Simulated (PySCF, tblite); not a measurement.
# S₃− (doublet): changes of charge

Aim: compute the changes of charge of S₃− (doublet) (`[S][S-]=S`).

Computed with tblite 0.8.0 and PySCF 2.14.0 and routines of our own; the level stands in each step. Atoms count from 0.

## 1. The starting structure

3 atoms, charge -1, multiplicity 2; geometry from: start built from the parent or by distance geometry.

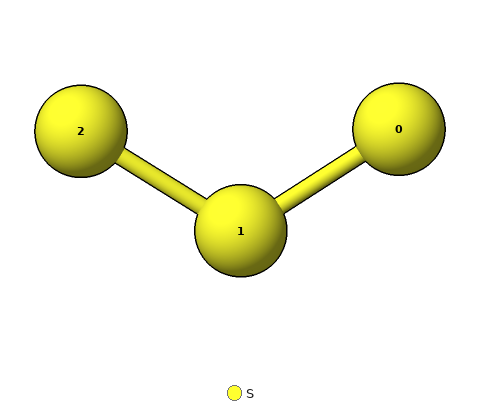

The starting geometry (sulfur yellow).

## 2. Geometry optimisation with GFN2-xTB

Job settings and geometry (Å):

```
{"job": {"kind": "relax", "xc": "GFN2-xTB", "basis": "xTB"}, "charge": -1, "multiplicity": 2}
S     -1.101000     0.289300     1.260400
S      0.386400     0.593500    -0.007300
S      0.737600    -0.887900    -1.278300
```

Command:

```bash
$ OMP_NUM_THREADS=1 python redox_run.py task.json out
```

The driver reads the jobs from task.json and runs them one after another.

Log:

```text
step      E/eV     max force
  0    -272.69080    0.128
  1    -272.69113    0.061
  2    -272.69123    0.006
```

Relaxation path:

```csv
step,energy from step 0 (eV),largest force (eV/Å)
0,0.0000,0.1277
1,-0.0003,0.0615
2,-0.0004,0.0062
```

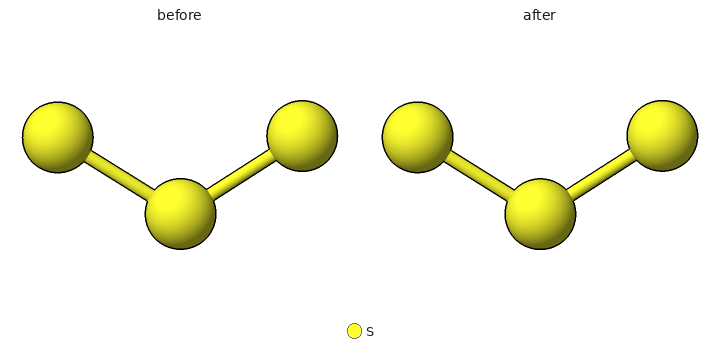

The geometry before (left) and after (right).

Distances of close pairs at the start and the end, largest changes first:

```csv
bond,before (Å),after (Å),change (Å)
S0–S1,1.978,1.984,+0.006
S1–S2,1.983,1.984,+0.001
```

The final coordinates are the input of the step that follows.

## 3. Harmonic vibrations with GFN2-xTB

Job settings and geometry (Å):

```
{"job": {"kind": "ir", "xc": "GFN2-xTB", "basis": "xTB"}, "charge": -1, "multiplicity": 2}
S     -1.103627     0.288799     1.262699
S      0.388751     0.594879    -0.008744
S      0.737828    -0.888763    -1.279061
```

Log:

```text
mode    cm-1     km/mol
  1     202.1      5.80
  2     542.9      0.05
  3     575.0     54.64
ZPE 7.895  H(298)-E 20.242  G(298)-E -64.570 kJ/mol  S 284.46 J/(mol K)
```

Which atoms move in the most intense modes:

```csv
cm⁻¹,km/mol,atoms
202,5.8,"S2 36 %, S0 36 %, S1 27 %"
575,54.6,"S1 59 %, S2 21 %, S0 20 %"
```

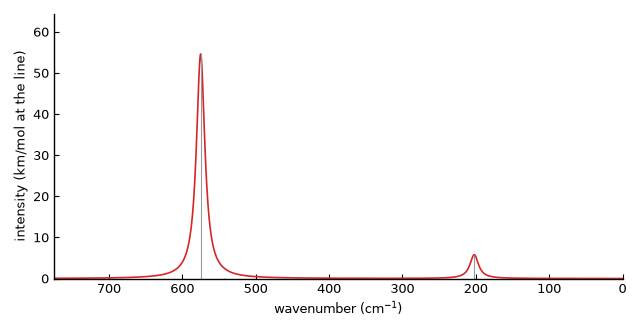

The infrared spectrum from these modes, unscaled. Lines are broadened to a width of 14 cm⁻¹ (Lorentzian).

## 4. Relaxing the molecule at BP86-D3(BJ)/ma-def2-SVP

Job settings and geometry (Å):

```
{"job": {"xc": "BP86", "basis": "ma-def2-SVP", "d3": "d3bj", "grid": 1, "kind": "geom"}, "charge": -1, "multiplicity": 2}
S     -1.103627     0.288799     1.262699
S      0.388751     0.594879    -0.008744
S      0.737828    -0.888763    -1.279061
```

Log:

```text
step   0  E = -1194.42483747  max force = 0.021172
step   1  E = -1194.42784417  max force = 0.001530
step   2  E = -1194.42786350  max force = 0.000308
step   3  E = -1194.42786238  max force = 0.000648
step   4  E = -1194.42786216  max force = 0.001055
step   5  E = -1194.42786486  max force = 0.000930
step   6  E = -1194.42786820  max force = 0.000747
step   7  E = -1194.42787125  max force = 0.000474
step   8  E = -1194.42787233  max force = 0.000196
optimisation converged
```

Run time: 7.6 s. Hardware: 1 thread of AMD EPYC 9R45, shared host.

Step by step:

```csv
step,energy from step 0 (eV),largest force component (eV/Å)
0,0.0000,1.0887
1,-0.0818,0.0787
2,-0.0823,0.0158
3,-0.0823,0.0333
4,-0.0823,0.0543
5,-0.0824,0.0478
6,-0.0825,0.0384
7,-0.0826,0.0244
8,-0.0826,0.0101
```

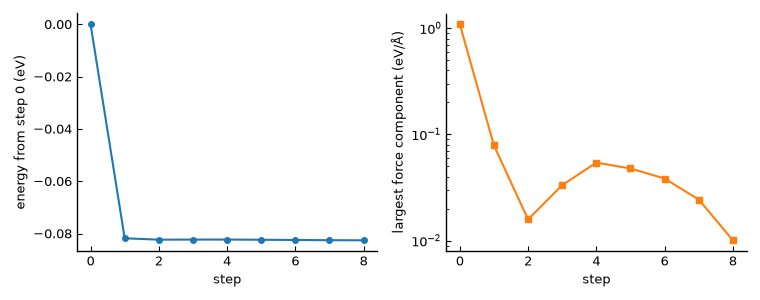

Energy and force, step by step.

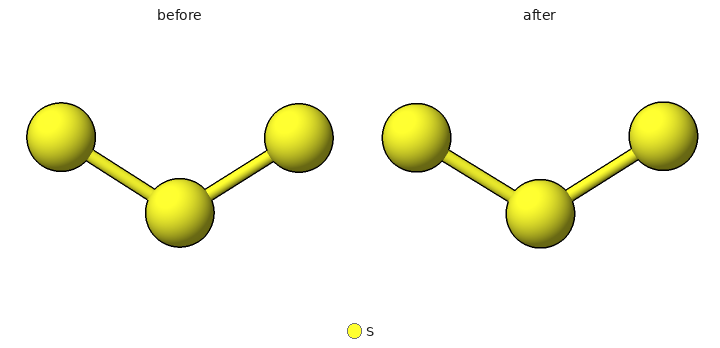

Before and after, at one scale.

Distances of close pairs at the start and the end, largest changes first:

```csv
bond,before (Å),after (Å),change (Å)
S1–S2,1.984,2.050,+0.066
S0–S1,1.984,2.049,+0.065
```

The final coordinates are the input of the step that follows.

```csv
at the end point,value
point group (found at 0.08 Å tolerance),C2v
"rotational constants (GHz, main isotopes)","20.220, 2.610, 2.311"
⟨S²⟩,0.751
```

## 5. Single point (S₃− (doublet)): PBE0-D3(BJ)/ma-def2-SVP

Geometry: BP86-D3(BJ)/ma-def2-SVP.

Job settings and geometry (Å):

```
{"job": {"kind": "sp", "xc": "PBE0", "basis": "ma-def2-SVP", "d3": "d3bj", "grid": 2}, "charge": -1, "multiplicity": 2}
S     -1.209240     0.332853     1.242842
S      0.395289     0.607067    -0.002266
S      0.837113    -0.945817    -1.265416
```

Log:

```text
coarse grid: 4872 points
cycle   1  E = -1193.7295379274  dE =  7.590e-02  |g| = 2.140e-01  |ddm| = 1.570e+00
cycle   2  E = -1193.7014270674  dE =  2.811e-02  |g| = 3.164e-01  |ddm| = 7.962e-01
cycle   3  E = -1193.7635059904  dE = -6.208e-02  |g| = 4.334e-02  |ddm| = 4.347e-01
cycle   4  E = -1193.7647069129  dE = -1.201e-03  |g| = 1.126e-02  |ddm| = 8.057e-02
cycle   5  E = -1193.7647892179  dE = -8.231e-05  |g| = 2.664e-03  |ddm| = 1.923e-02
cycle   6  E = -1193.7647936213  dE = -4.403e-06  |g| = 9.236e-04  |ddm| = 6.191e-03
final grid: 35240 points
cycle   7  E = -1193.8691084065  dE = -8.301e-06  |g| = 2.978e-03  |ddm| = 1.851e-02
cycle   8  E = -1193.8690954592  dE =  1.295e-05  |g| = 4.969e-03  |ddm| = 1.189e-02
cycle   9  E = -1193.8691131426  dE = -1.768e-05  |g| = 1.386e-03  |ddm| = 8.977e-03
cycle  10  E = -1193.8691146033  dE = -1.461e-06  |g| = 1.187e-04  |ddm| = 2.213e-03
cycle  11  E = -1193.8691146123  dE = -9.024e-09  |g| = 4.859e-05  |ddm| = 2.062e-04
converged SCF energy = -1193.8691146123
```

Run time: 0.62 s. Hardware: 1 thread of AMD EPYC 9R45, shared host.

## 6. Single point (S₃ (-2)): PBE0-D3(BJ)/ma-def2-SVP

Geometry: BP86-D3(BJ)/ma-def2-SVP, that of another charge or spin state.

Job settings and geometry (Å):

```
{"job": {"kind": "sp", "xc": "PBE0", "basis": "ma-def2-SVP", "d3": "d3bj", "grid": 2}, "charge": -2, "multiplicity": 1}
S     -1.209240     0.332853     1.242842
S      0.395289     0.607067    -0.002266
S      0.837113    -0.945817    -1.265416
```

Log:

```text
coarse grid: 4872 points
cycle   1  E = -1193.5567886495  dE =  2.486e-01  |g| = 4.142e-01  |ddm| = 2.224e+00
cycle   2  E = -1193.5375121196  dE =  1.928e-02  |g| = 5.514e-01  |ddm| = 2.577e+00
cycle   3  E = -1193.6475713381  dE = -1.101e-01  |g| = 2.852e-02  |ddm| = 1.194e+00
cycle   4  E = -1193.6477769933  dE = -2.057e-04  |g| = 1.182e-02  |ddm| = 7.336e-02
cycle   5  E = -1193.6478206008  dE = -4.361e-05  |g| = 2.074e-03  |ddm| = 2.728e-02
cycle   6  E = -1193.6478219307  dE = -1.330e-06  |g| = 8.098e-04  |ddm| = 5.299e-03
final grid: 35240 points
cycle   7  E = -1193.7520284046  dE = -7.513e-06  |g| = 4.397e-03  |ddm| = 2.644e-02
cycle   8  E = -1193.7520271836  dE =  1.221e-06  |g| = 4.776e-03  |ddm| = 1.911e-02
cycle   9  E = -1193.7520350541  dE = -7.871e-06  |g| = 3.124e-04  |ddm| = 9.951e-03
cycle  10  E = -1193.7520350817  dE = -2.764e-08  |g| = 6.628e-05  |ddm| = 5.613e-04
cycle  11  E = -1193.7520350828  dE = -1.092e-09  |g| = 3.692e-05  |ddm| = 1.793e-04
converged SCF energy = -1193.7520350828
```

Wall time 0.36 s (1 thread of AMD EPYC 9R45, shared host).

## 7. Single point (S₃ (-2)): PBE0-D3(BJ)/ma-def2-SVP in dichloromethane

Geometry: BP86-D3(BJ)/ma-def2-SVP, that of another charge or spin state.

Job settings and geometry (Å):

```
{"job": {"kind": "sp", "xc": "PBE0", "basis": "ma-def2-SVP", "d3": "d3bj", "grid": 2, "solvent": "dichloromethane"}, "charge": -2, "multiplicity": 1}
S     -1.209240     0.332853     1.242842
S      0.395289     0.607067    -0.002266
S      0.837113    -0.945817    -1.265416
```

Log:

```text
final grid: 35240 points
cycle   1  E = -1194.0500626703  dE = -3.046e-03  |g| = 5.630e-02  |ddm| = 5.739e-01
cycle   2  E = -1194.0500652615  dE = -2.591e-06  |g| = 5.660e-02  |ddm| = 1.960e-01
cycle   3  E = -1194.0511393324  dE = -1.074e-03  |g| = 3.429e-03  |ddm| = 1.009e-01
cycle   4  E = -1194.0511422558  dE = -2.923e-06  |g| = 1.765e-03  |ddm| = 7.627e-03
cycle   5  E = -1194.0511432550  dE = -9.992e-07  |g| = 1.374e-04  |ddm| = 3.553e-03
cycle   6  E = -1194.0511432650  dE = -1.003e-08  |g| = 2.715e-05  |ddm| = 6.710e-04
cycle   7  E = -1194.0511432658  dE = -7.681e-10  |g| = 5.775e-06  |ddm| = 3.275e-04
converged SCF energy = -1194.0511432658
```

It took 0.37 s on 1 thread of AMD EPYC 9R45, shared host.

## 8. Single point (S₃− (doublet)): PBE0-D3(BJ)/ma-def2-SVP in dichloromethane

Geometry: BP86-D3(BJ)/ma-def2-SVP.

Job settings and geometry (Å):

```
{"job": {"kind": "sp", "xc": "PBE0", "basis": "ma-def2-SVP", "d3": "d3bj", "grid": 2, "solvent": "dichloromethane"}, "charge": -1, "multiplicity": 2}
S     -1.209240     0.332853     1.242842
S      0.395289     0.607067    -0.002266
S      0.837113    -0.945817    -1.265416
```

Log:

```text
final grid: 35240 points
cycle   1  E = -1193.9283864153  dE = -1.747e-02  |g| = 1.610e-01  |ddm| = 8.157e-01
cycle   2  E = -1193.9266617491  dE =  1.725e-03  |g| = 1.682e-01  |ddm| = 4.969e-01
cycle   3  E = -1193.9443980074  dE = -1.774e-02  |g| = 3.606e-02  |ddm| = 2.570e-01
cycle   4  E = -1193.9452163997  dE = -8.184e-04  |g| = 3.222e-03  |ddm| = 4.833e-02
cycle   5  E = -1193.9452234029  dE = -7.003e-06  |g| = 8.236e-04  |ddm| = 5.946e-03
cycle   6  E = -1193.9452240404  dE = -6.375e-07  |g| = 1.997e-04  |ddm| = 1.823e-03
cycle   7  E = -1193.9452240883  dE = -4.791e-08  |g| = 1.459e-04  |ddm| = 6.966e-04
cycle   8  E = -1193.9452241042  dE = -1.589e-08  |g| = 4.567e-05  |ddm| = 2.756e-04
cycle   9  E = -1193.9452241064  dE = -2.214e-09  |g| = 1.253e-05  |ddm| = 9.497e-05
converged SCF energy = -1193.9452241064
```

Run time: 0.71 s. Hardware: 1 thread of AMD EPYC 9R45, shared host.

## 9. Optimising the geometry with GFN2-xTB

This step treats S3 (-2), `[S-]S[S-]`.

Job settings and geometry (Å):

```
{"job": {"kind": "relax", "xc": "GFN2-xTB", "basis": "xTB"}, "charge": -2, "multiplicity": 1}
S     -1.193000     0.326700     1.237600
S      0.384600     0.615700    -0.025300
S      0.854600    -0.953400    -1.262200
```

Log:

```text
step      E/eV     max force
  0    -274.29606    0.365
  1    -274.29885    0.243
  2    -274.30119    0.088
  3    -274.30153    0.104
  4    -274.30273    0.114
  5    -274.30330    0.070
  6    -274.30350    0.017
  7    -274.30351    0.003
```

Along the way:

```csv
step,energy from step 0 (eV),largest force (eV/Å)
0,0.0000,0.3647
1,-0.0028,0.2434
2,-0.0051,0.0879
3,-0.0055,0.1036
4,-0.0067,0.1141
5,-0.0072,0.0701
6,-0.0074,0.0171
7,-0.0075,0.0030
```

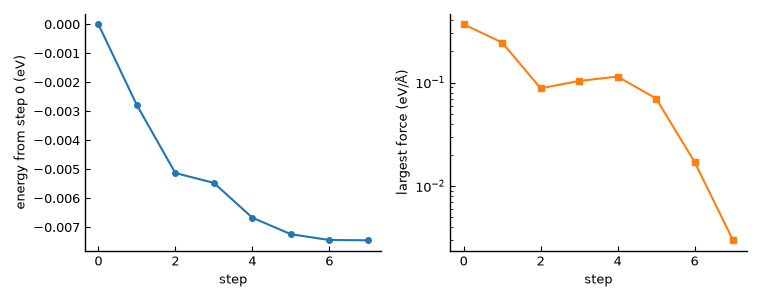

Energy and largest force along the relaxation.

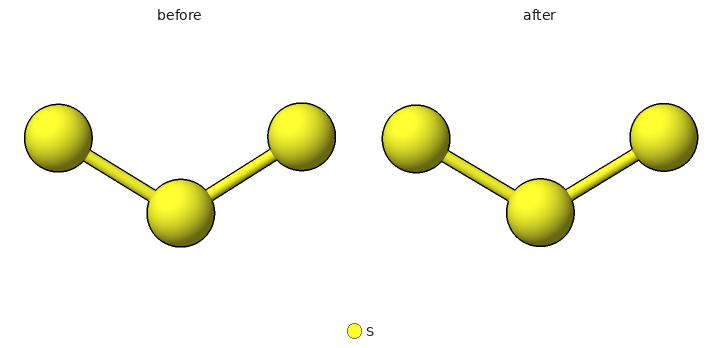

Before and after, at one scale.

Close pairs (by a distance rule), those that changed most:

```csv
bond,before (Å),after (Å),change (Å)
S0–S1,2.041,2.064,+0.023
S1–S2,2.053,2.064,+0.012
```

The final coordinates are the input of the step that follows.

## 10. Harmonic vibrations with GFN2-xTB

Job settings and geometry (Å):

```
{"job": {"kind": "ir", "xc": "GFN2-xTB", "basis": "xTB"}, "charge": -2, "multiplicity": 1}
S     -1.210187     0.343060     1.261447
S      0.380680     0.604056    -0.027872
S      0.875631    -0.958089    -1.283522
```

Log:

```text
mode    cm-1     km/mol
  1     180.6      5.26
  2     464.2      1.16
  3     470.2     67.12
ZPE 6.669  H(298)-E 19.449  G(298)-E -64.700 kJ/mol  S 282.24 J/(mol K)
```

The strongest bands and the atoms that carry them (share of the mass-weighted mode):

```csv
cm⁻¹,km/mol,atoms
181,5.3,"S0 37 %, S2 37 %, S1 26 %"
464,1.2,"S1 41 %, S2 30 %, S0 29 %"
470,67.1,"S1 59 %, S0 21 %, S2 19 %"
```

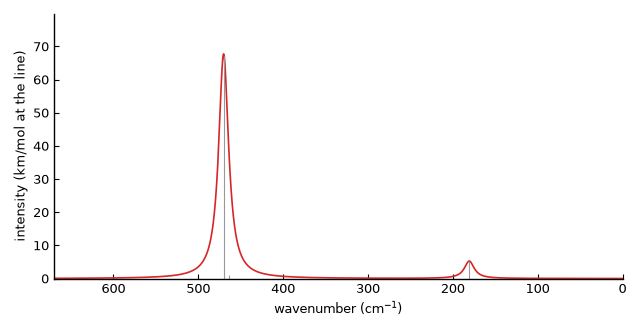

The infrared spectrum from these modes, unscaled. Lines are broadened to a width of 14 cm⁻¹ (Lorentzian).

## 11. Geometry optimisation at BP86-D3(BJ)/ma-def2-SVP

This step treats S₃ (-2), `[S-]S[S-]`.

Job settings and geometry (Å):

```
{"job": {"xc": "BP86", "basis": "ma-def2-SVP", "d3": "d3bj", "grid": 1, "kind": "geom"}, "charge": -2, "multiplicity": 1}
S     -1.210187     0.343060     1.261447
S      0.380680     0.604056    -0.027872
S      0.875631    -0.958089    -1.283522
```

Log:

```text
step   0  E = -1194.30878158  max force = 0.029208
step   1  E = -1194.31435342  max force = 0.002665
step   2  E = -1194.31445282  max force = 0.000715
step   3  E = -1194.31446263  max force = 0.000398
step   4  E = -1194.31446251  max force = 0.000707
step   5  E = -1194.31446364  max force = 0.000891
step   6  E = -1194.31446553  max force = 0.000790
step   7  E = -1194.31446771  max force = 0.000641
step   8  E = -1194.31446923  max force = 0.000502
step   9  E = -1194.31447009  max force = 0.000375
step  10  E = -1194.31447026  max force = 0.000243
optimisation converged
```

Run time: 7 s. Hardware: 1 thread of AMD EPYC 9R45, shared host.

The steps of the relaxation:

```csv
step,energy from step 0 (eV),largest force component (eV/Å)
0,0.0000,1.5019
1,-0.1516,0.1370
2,-0.1543,0.0368
3,-0.1546,0.0205
4,-0.1546,0.0364
5,-0.1546,0.0458
6,-0.1547,0.0406
7,-0.1547,0.0330
8,-0.1548,0.0258
9,-0.1548,0.0193
10,-0.1548,0.0125
```

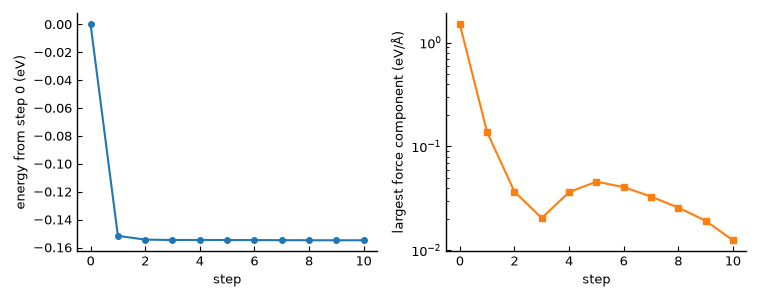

Energy and largest force along the relaxation.

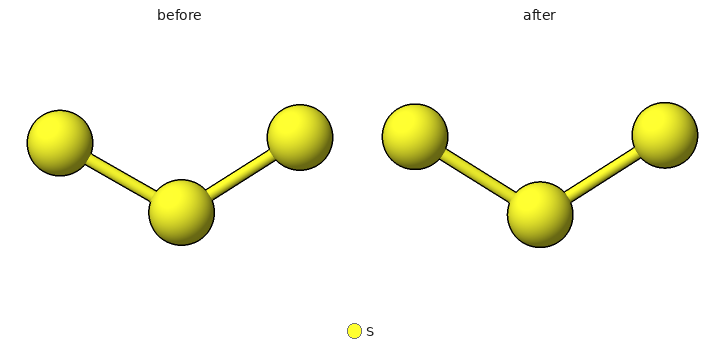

The geometry before (left) and after (right).

Distances of close pairs at the start and the end, largest changes first:

```csv
bond,before (Å),after (Å),change (Å)
S1–S2,2.064,2.177,+0.112
S0–S1,2.064,2.173,+0.108
```

The next job starts from the end point, and lists it.

```csv
at the end point,value
point group (found at 0.08 Å tolerance),C2v
"rotational constants (GHz, main isotopes)","17.645, 2.334, 2.062"
```

## 12. Single point (S3− (doublet)): PBE0-D3(BJ)/ma-def2-SVP

Geometry: BP86-D3(BJ)/ma-def2-SVP, that of another charge or spin state.

Job settings and geometry (Å):

```
{"job": {"kind": "sp", "xc": "PBE0", "basis": "ma-def2-SVP", "d3": "d3bj", "grid": 2}, "charge": -1, "multiplicity": 2}
S     -1.375015     0.372459     1.190425
S      0.436748     0.643422     0.022236
S      0.985422    -1.026243    -1.262236
```

Log:

```text
coarse grid: 4872 points
cycle   1  E = -1193.7090639011  dE = -1.072e-01  |g| = 2.299e-01  |ddm| = 1.494e+00
cycle   2  E = -1193.6406757641  dE =  6.839e-02  |g| = 4.032e-01  |ddm| = 8.613e-01
cycle   3  E = -1193.7481984706  dE = -1.075e-01  |g| = 4.353e-02  |ddm| = 5.251e-01
cycle   4  E = -1193.7494034901  dE = -1.205e-03  |g| = 1.354e-02  |ddm| = 8.467e-02
cycle   5  E = -1193.7494392113  dE = -3.572e-05  |g| = 1.096e-02  |ddm| = 3.053e-02
cycle   6  E = -1193.7495274438  dE = -8.823e-05  |g| = 3.692e-03  |ddm| = 2.050e-02
cycle   7  E = -1193.7495386050  dE = -1.116e-05  |g| = 5.115e-04  |ddm| = 6.062e-03
cycle   8  E = -1193.7495388628  dE = -2.578e-07  |g| = 1.012e-04  |ddm| = 1.157e-03
final grid: 35240 points
cycle   9  E = -1193.8546268561  dE = -1.023e-05  |g| = 2.424e-03  |ddm| = 1.812e-02
cycle  10  E = -1193.8546283354  dE = -1.479e-06  |g| = 1.870e-03  |ddm| = 7.270e-03
cycle  11  E = -1193.8546305146  dE = -2.179e-06  |g| = 3.348e-04  |ddm| = 3.304e-03
cycle  12  E = -1193.8546305695  dE = -5.490e-08  |g| = 1.801e-04  |ddm| = 5.903e-04
cycle  13  E = -1193.8546305914  dE = -2.185e-08  |g| = 5.395e-05  |ddm| = 2.916e-04
cycle  14  E = -1193.8546305922  dE = -8.411e-10  |g| = 4.811e-05  |ddm| = 1.406e-04
converged SCF energy = -1193.8546305922
```

Run time: 0.67 s. Hardware: 1 thread of AMD EPYC 9R45, shared host.

## 13. Single point (S₃ (-2), [S-]S[S-]): PBE0-D3(BJ)/ma-def2-SVP

Geometry: BP86-D3(BJ)/ma-def2-SVP.

Job settings and geometry (Å):

```
{"job": {"kind": "sp", "xc": "PBE0", "basis": "ma-def2-SVP", "d3": "d3bj", "grid": 2}, "charge": -2, "multiplicity": 1}
S     -1.375015     0.372459     1.190425
S      0.436748     0.643422     0.022236
S      0.985422    -1.026243    -1.262236
```

Log:

```text
coarse grid: 4872 points
cycle   1  E = -1193.5629587739  dE =  3.891e-02  |g| = 4.078e-01  |ddm| = 2.097e+00
cycle   2  E = -1193.5417288468  dE =  2.123e-02  |g| = 5.470e-01  |ddm| = 2.253e+00
cycle   3  E = -1193.6487576996  dE = -1.070e-01  |g| = 5.004e-02  |ddm| = 1.016e+00
cycle   4  E = -1193.6491933894  dE = -4.357e-04  |g| = 3.524e-02  |ddm| = 1.251e-01
cycle   5  E = -1193.6495940884  dE = -4.007e-04  |g| = 7.066e-03  |ddm| = 5.784e-02
cycle   6  E = -1193.6496105753  dE = -1.649e-05  |g| = 9.678e-04  |ddm| = 1.100e-02
cycle   7  E = -1193.6496108921  dE = -3.168e-07  |g| = 3.395e-04  |ddm| = 2.370e-03
final grid: 35240 points
cycle   8  E = -1193.7545896624  dE = -7.661e-06  |g| = 4.329e-03  |ddm| = 2.619e-02
cycle   9  E = -1193.7545887745  dE =  8.879e-07  |g| = 4.569e-03  |ddm| = 1.766e-02
cycle  10  E = -1193.7545960778  dE = -7.303e-06  |g| = 4.821e-04  |ddm| = 9.225e-03
cycle  11  E = -1193.7545961462  dE = -6.840e-08  |g| = 1.886e-04  |ddm| = 9.171e-04
cycle  12  E = -1193.7545961592  dE = -1.303e-08  |g| = 2.311e-05  |ddm| = 3.161e-04
cycle  13  E = -1193.7545961594  dE = -1.760e-10  |g| = 8.493e-06  |ddm| = 5.817e-05
converged SCF energy = -1193.7545961594
```

Wall time 0.39 s (1 thread of AMD EPYC 9R45, shared host).

[end of part 1 of 2]
